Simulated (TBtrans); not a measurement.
# Conductance against thickness: layers of Al in Nb(110), on the host's sites

Runs of layers of Al in Nb(110), on the host's sites, by LDA in SIESTA and TBtrans, DZP basis; each point is a run of its own. The atoms stand where they were built, without relaxation. Both spins are treated alike.

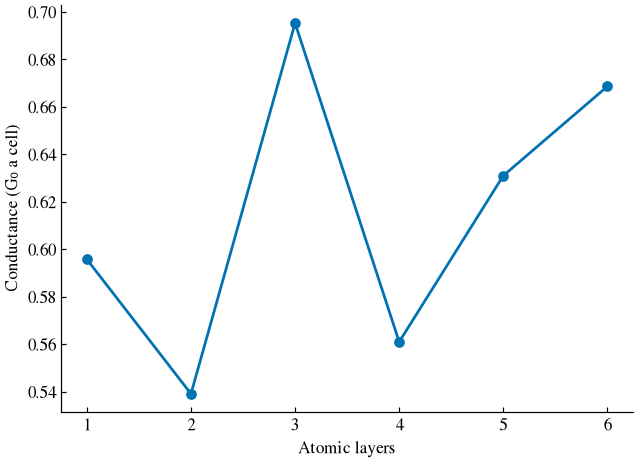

With one layer the conductance is 0.596 G₀ a cell, with six it is 0.669. It rises and falls from point to point rather than steadily; interference in the film and the limited mesh of k-points can both do that. In the plane the film is squeezed or stretched to the host's lattice.

Unless a measurement is named, the values are calculated.

Wall times in the study that this comes from, which may hold more runs than are used here (TBtrans, transmission, LDA, k-mesh 8×10×2, basis DZP, transverse mesh 16×18), all on 4 MPI ranks of Arm Neoverse V2, shared host:

| formula | atoms | wall time |
| --- | --- | --- |
| Nb13Al | 14 | 88 s |
| Nb6Al | 14 | 87 s |
| Nb13Al3 | 16 | 89 s |
| Nb3Al | 16 | 88 s |
| Nb13Al5 | 18 | 91 s |
| Nb2Al | 18 | 90 s |

Each time is that of one step. Some steps read the files of earlier runs, which need not all be listed here.
